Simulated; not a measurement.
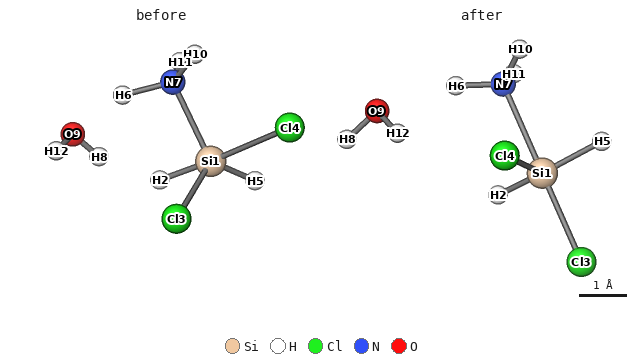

The structure of SiNH$_{7}$OCl$_{2}$ (started from a transition state, displaced along its imaginary mode) before (left) and after (right) a relaxation, at one scale.

Style: ball-and-stick. Shown face on.

Computed with RKS PBE0-D4/def2-TZVP.

The input:
```yaml
crystal:
  periodic: [false, false, false]
  atoms:
    - {symbol: Si, position_ang: [-1.044334, -0.407881, -0.198305]}
    - {symbol: H, position_ang: [-0.356666, -0.954180, 0.979872]}
    - {symbol: Cl, position_ang: [-0.132017, -1.824100, -1.450703]}
    - {symbol: Cl, position_ang: [-2.129723, 0.550536, -1.898610]}
    - {symbol: H, position_ang: [-2.318453, -0.594481, 0.508197]}
    - {symbol: H, position_ang: [1.045702, 0.642759, 0.214402]}
    - {symbol: N, position_ang: [0.068894, 1.112140, -0.046421]}
    - {symbol: H, position_ang: [1.098191, -0.718835, 0.930406]}
    - {symbol: O, position_ang: [1.789626, -0.361024, 0.855490]}
    - {symbol: H, position_ang: [-0.064111, 1.752298, -0.832691]}
    - {symbol: H, position_ang: [-0.262912, 1.615391, 0.784450]}
    - {symbol: H, position_ang: [2.305702, -0.812723, 0.153913]}
basis:
  gaussian: {orbitals: def2-TZVP}
hamiltonian: {xc: pbe0, dispersion: d4}
relax: {f_tol: 0.005, max_steps: 200}
```

Command:
```bash
dft run in.yaml --threads 8 --pin off --events-out ev --progress --plain --max-ram 19148MiB
```

Summarise the run.

The energy falls by 254.1 kJ/mol in 39 accepted moves (40 points after the start). Largest force component: 18 eV/Å at the start, 0.0039 eV/Å at the end. The line search rejected the trial step at point 15 of the run, counted from 0. The largest move after the best rigid fit is that of Cl4, 2.47 Å. Largest moves by element: Cl 2.47 Å, H 1.70 Å, O 0.89 Å, N 0.59 Å, Si 0.35 Å. Some distances before and after: H6–O9 1.404 → 1.947 Å, Si1–N7 1.890 → 2.157 Å, H8–O9 0.782 → 0.960 Å, Si1–Cl4 2.233 → 2.101 Å. Among the angles between lasting bonds that change: Cl3–Si1–N7 109.5° → 177.4°, H2–Si1–Cl4 175.8° → 116.1°, H5–Si1–N7 125.1° → 82.9°.

The PBE0-D4/def2-TZVP run behind this (12 atoms in its input) took 3.1 min (wall time) on 8 threads of Intel Xeon at 2.5 GHz. The host was shared with other jobs. The program was a development build.
